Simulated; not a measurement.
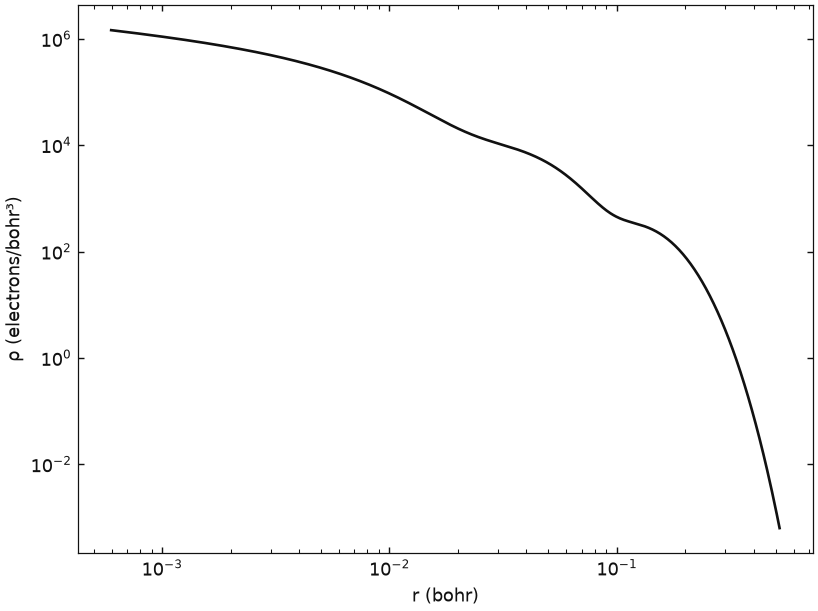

System: the polonium ion Po⁶⁶⁺, configuration [Ar]. Theory: scalar-relativistic Kohn-Sham, SCAN, spin-polarised, spherical densities, finite nucleus (computed with the in-house radial solver).

```
Z 84
configuration [Ar] 4s0 3d0 4p0
relativity scalar-relativistic
functional scan,scan
spin polarised
nucleus finite rms 5.5628 fm
c 137.035999084
```

The plot shows the electron density ρ(r) on a logarithmic scale.

**Read the plot.**

The density falls from 1.5×10⁶ electrons/bohr³ at the inner end (r = 0.00060 bohr) to 0.001 at r = 0.508 bohr, a common measure of the size of an atom or ion. The steps in the slope mark the shells; the radial density has its minima at 0.020 and 0.10 bohr.

Time and hardware: the run behind this took 0.07 s on one thread (processor not recorded).
